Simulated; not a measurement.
# The band structure of 1T-HfO₂ bilayer in an electric field

1T-HfO₂ bilayer; a = 3.241 Å in the plane. Computed with PBE (a plane-wave cutoff of 420 eV and 18 × 18 × 1 k-points). The field stands at right angles to the layer. Each panel has its zero at its own valence-band top.

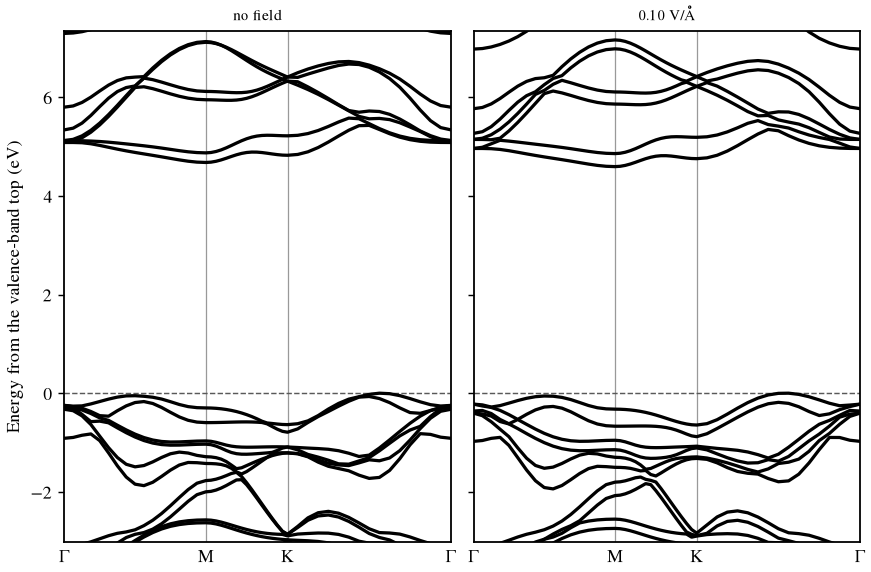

| field | gap on the path (eV) | smallest vertical gap (eV) | valence top | conduction bottom |
| --- | --- | --- | --- | --- |
| no field | 4.68 | 4.90 | between Γ and K (about 44 % of the way from Γ) | M |
| 0.10 V/Å | 4.59 | 4.82 | between Γ and K (about 44 % of the way from Γ) | M |

The gap on this path is largest with no field, 4.68 eV, and smallest with 0.10 V/Å, 4.59 eV. Gaps from PBE tend to fall short of measured ones, often by a third or more. Spin–orbit coupling is left out.

Measured cost of the runs behind these results (PBE-D3(BJ), HfO2, 6 atoms, k-mesh 18×18×1, cutoff 420 eV), all on 2 threads of Arm Neoverse N1, shared host:

| run | wall time |
| --- | --- |
| SCF, bands and DOS | 97 s |
| SCF and bands | 71 s |
